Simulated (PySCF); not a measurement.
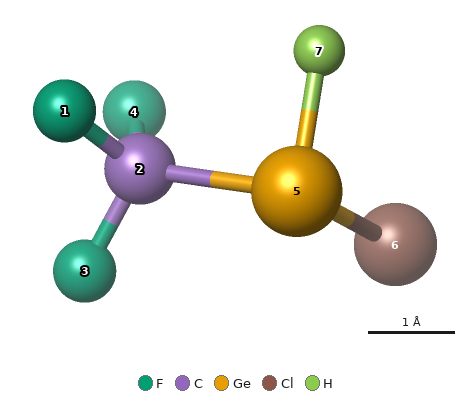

Figure 1. The input geometry (ball-and-stick view, seen at a tilt; atoms are numbered from 1 in the order of the input). Sticks mark near contacts. Bond lengths as drawn: Cl–Ge 2.27 Å, C–F 1.36 to 1.38 Å, C–Ge 2.12 Å and Ge–H 1.68 Å.

Spin–spin coupling calculation, with input and output: CHClF$_{3}$Ge (charge −1)

System: CHClF$_{3}$Ge, charge −1.
Method: PBE0/aug-pcSseg-1 indirect spin-spin coupling, non-relativistic, gas phase (PySCF 2.14.0).

The geometry comes from this level: GFN2-xTB. It belongs to a series of runs on one base structure; here: PBE0/aug-pcSseg-1; grid level 4; damp 0.3. Figures and captions count atoms from 1; the log counts them from 0 in places.

Log
```
damping 0.30 in the first 6 cycles
final grid: 189704 points
cycle   1  E = -2874.4127301735  dE = -2.822e-01  |g| = 1.132e+00  |ddm| = 3.082e+00
cycle   2  E = -2874.4922244649  dE = -7.949e-02  |g| = 7.077e-01  |ddm| = 1.150e+00
cycle   3  E = -2874.5257383417  dE = -3.351e-02  |g| = 5.040e-01  |ddm| = 8.418e-01
cycle   4  E = -2874.5430398817  dE = -1.730e-02  |g| = 3.771e-01  |ddm| = 6.044e-01
cycle   5  E = -2874.5527150185  dE = -9.675e-03  |g| = 2.803e-01  |ddm| = 4.477e-01
cycle   6  E = -2874.5355418892  dE =  1.717e-02  |g| = 4.321e-01  |ddm| = 4.773e-01
cycle   7  E = -2874.5010295847  dE =  3.451e-02  |g| = 6.296e-01  |ddm| = 7.175e-01
cycle   8  E = -2874.5652915783  dE = -6.426e-02  |g| = 8.439e-03  |ddm| = 4.304e-01
cycle   9  E = -2874.5652955733  dE = -3.995e-06  |g| = 7.181e-03  |ddm| = 1.508e-02
cycle  10  E = -2874.5653027739  dE = -7.201e-06  |g| = 8.020e-04  |ddm| = 6.465e-03
cycle  11  E = -2874.5653028662  dE = -9.230e-08  |g| = 4.053e-04  |ddm| = 8.186e-04
cycle  12  E = -2874.5653028894  dE = -2.316e-08  |g| = 6.940e-05  |ddm| = 2.767e-04
cycle  13  E = -2874.5653028904  dE = -1.000e-09  |g| = 1.340e-05  |ddm| = 8.601e-05
cycle  14  E = -2874.5653028904  dE = -3.729e-11  |g| = 3.108e-06  |ddm| = 1.750e-05
converged SCF energy = -2874.5653028904

Indirect spin-spin couplings (Hz)
  i      j    bonds     total        FC       PSO       DSO        SD
  0 F    1 C    1   -335.521  -318.435   -29.654     1.540    11.028
  0 F    2 F    2    160.282   122.894   -17.598     0.325    54.661
  0 F    3 F    2    129.492   110.529   -32.304     0.245    51.021
  0 F    6 H    3     -0.302    -0.459     0.050     0.672    -0.566
  1 C    2 F    1   -340.696  -320.943   -31.624     1.542    10.329
  1 C    3 F    1   -390.898  -360.561   -38.764     1.533     6.894
  1 C    6 H    2     -3.531    -3.724    -0.369     0.527     0.035
  2 F    3 F    2    106.969   106.538   -48.010     0.262    48.179
  2 F    6 H    3     30.271    31.045     0.572    -1.775     0.430
  3 F    6 H    3      7.379     6.947    -0.325     1.063    -0.306
```

This output came from the following input.

The input
```
{"job": {"kind": "j", "xc": "PBE0", "basis": "aug-pcSseg-1", "grid": 4, "scf": {"damp": 0.3}}, "charge": -1, "multiplicity": 1}
F     -1.464936     1.214127     0.128108
C     -0.758458     0.034830     0.036568
F     -1.503897    -0.836639     0.797830
F     -0.959728    -0.376705    -1.240039
Ge     1.183686     0.353499     0.833962
Cl     2.005154    -1.585314    -0.001207
H      1.501512     1.201106    -0.582299
```

The first line tells a small driver script what to run in PySCF; the rest is the geometry in Å.

Launched with:
```bash
OMP_NUM_THREADS=1 python <driver script> task.json out
```

Results in brief

| quantity | value |
| --- | --- |
| outcome | converged |
| total energy | −2874.565303 hartree |
| HOMO | −1.77 eV |
| LUMO | 3.16 eV |
| hardware | 1 CPU thread, shared host |
| wall time | 64 s |
| peak memory | 0.83 GiB |

Remarks

Settings chosen away from the usual ones: PBE0/aug-pcSseg-1; grid level 4; damp 0.3. Spin–orbit coupling is left out, which matters for the heavy atoms.

Hardware: one thread of Intel Xeon Platinum 8488C. The machine was shared with other jobs.
